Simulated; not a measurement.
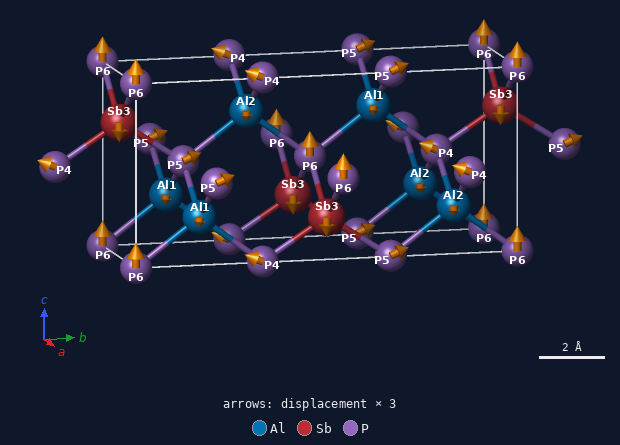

This is a relaxation of solid Al2SbP3 (built on the Cu2GeS3-44 type type). The starting structure is drawn; orange arrows show the displacements (the part carried along by the change of the cell is left out), magnified 3 times.

Style: ball-and-stick. Shown: the conventional cell (2 times the calculation's cell), slightly off an axis. Lengths and directions refer to the drawn axes.

Computed with an electronic-structure code, DFT, PBEsol, plane waves, PAW.

The input:
```yaml
crystal:
  lattice:
    - [-2.06099234, 6.11192667, 2.89978514]
    - [2.06099234, -6.11192667, 2.89978514]
    - [2.06099234, 6.11192667, -2.89978514]
  atoms:
    - { symbol: Al, position: [0.42682841, 0.26013273, 0.16669568] }
    - { symbol: Al, position: [0.09343705, 0.26013273, 0.83330432] }
    - { symbol: Sb, position: [0.72944476, 0.22944476, 0.5] }
    - { symbol: P, position: [0.33632323, 0.00413912, 0.33218411] }
    - { symbol: P, position: [0.67195501, 0.00413912, 0.66781589] }
    - { symbol: P, position: [0.00100953, 0.00100953, 0.0] }
kpoints:
  mp_grid: { grid: [6, 6, 6] }
hamiltonian:
  xc: pbesol
scf:
  occupations: { method: fermi_dirac, width: 0.03 }
relax:
  f_tol: 0.01
  cell: {}
  max_steps: 120
```

Launched with:
```bash
dft run input.yaml --threads 2 --pin off --max-ram 2211MiB --backend cpu --events-out ev --progress --plain --runs-dir out
```

Question: What happened in the run?

Answer: Over 14 accepted moves (17 points after the start) the energy falls by 1.285 eV per cell of the calculation. The largest force component goes from 2.1 to 0.0068 eV/Å. Pressure: −1.98 GPa at the start and 0.00 GPa at the end. The line search rejected the trial step at point 9 of the run, counted from 0. At 2 points the geometry stayed and the basis and grid were re-selected for the new cell (energy shift of 9.3 meV per cell of the calculation at most each time). The largest move relative to the cell is that of P6, 0.26 Å along +c. By element the largest moves are P 0.26 Å, Sb 0.21 Å, Al 0.11 Å. The volume changes by −12.9 %, with a 4.122 → 3.872 Å (−6.1 %), b 12.224 → 14.093 Å (+15.3 %), c 5.800 → 4.666 Å (−19.5 %). Among the contacts that change: Sb3–P4 2.432 → 2.669 Å, Al1–P5 2.500 → 2.357 Å, Al1–P4 2.509 → 2.368 Å, Al1–P6 2.532 → 2.490 Å. Bond angles that change, for instance: Al1–P6–Al2 107.2° → 140.7°, P4–Sb3–P5 115.0° → 146.8°, P5–Al2–P6 107.3° → 135.2°. The space group stays Imm2 (No. 44).

The PBEsol relaxation behind this (6 atoms in its input) took 2 min (wall time) on 2 threads of Arm Neoverse V2, with a peak memory of 0.45 GiB. The host was shared, and the program was a development build.
